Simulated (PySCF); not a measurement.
```xyz
15

C     3.5250    0.3234   -0.1529
C     2.5333   -0.1829   -0.8799
C     1.1721   -0.0033   -0.5755
C     0.0010    0.1638   -0.3225
C    -1.3718    0.2897   -0.0406
C    -1.8727    1.4316    0.4379
Si   -2.4199   -1.2510   -0.3913
H     3.3332    0.9135    0.7277
H     4.5561    0.1582   -0.4137
H     2.7367   -0.7795   -1.7622
H    -1.2553    2.2982    0.6214
H    -2.9226    1.5341    0.6559
H    -3.8071   -0.9502   -0.0353
H    -2.3082   -1.5795   -1.8144
H    -1.9042   -2.3580    0.4178
```

Geometry: GFN2-xTB.

Computed with PBE0/pcSseg-1, SCF density, gas phase, non-relativistic (PySCF 2.14.0).

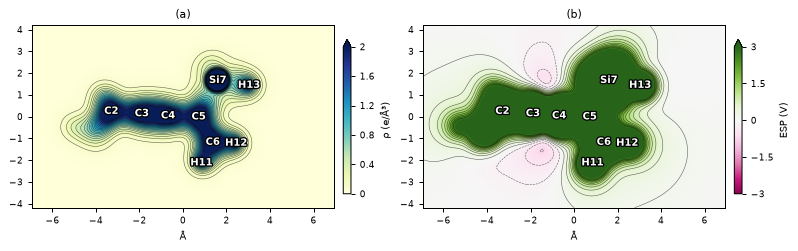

C6H8Si (SMILES C=CC#CC(=C)[SiH3]). (a) electron density; (b) electrostatic potential on the plane of atoms C6, C5 and Si7.

Describe what can be read from this map.

- The section cuts through C, Si and H sites.
- C–C (1.21 Å): ρ at the midpoint is about 2.7 e/Å³.
- C–Si (1.90 Å): ρ is about 0.91 e/Å³ halfway.
- C–H (1.08 Å): ρ is about 2 e/Å³ halfway.
- C–C (1.34 Å): ρ is about 2.3 e/Å³ halfway.
- Si–H (1.46 Å): ρ at the midpoint is about 0.8 e/Å³.
- Outside the dense part of the molecule the potential is most negative (−0.7 V) near C3.

Cost: the PBE0/pcSseg-1 NMR shielding run behind this (15 atoms in its input) took 40 s of wall time on one thread of Arm Neoverse N1, with a peak memory of 0.74 GiB. The host was shared with other jobs, which can slow a run.
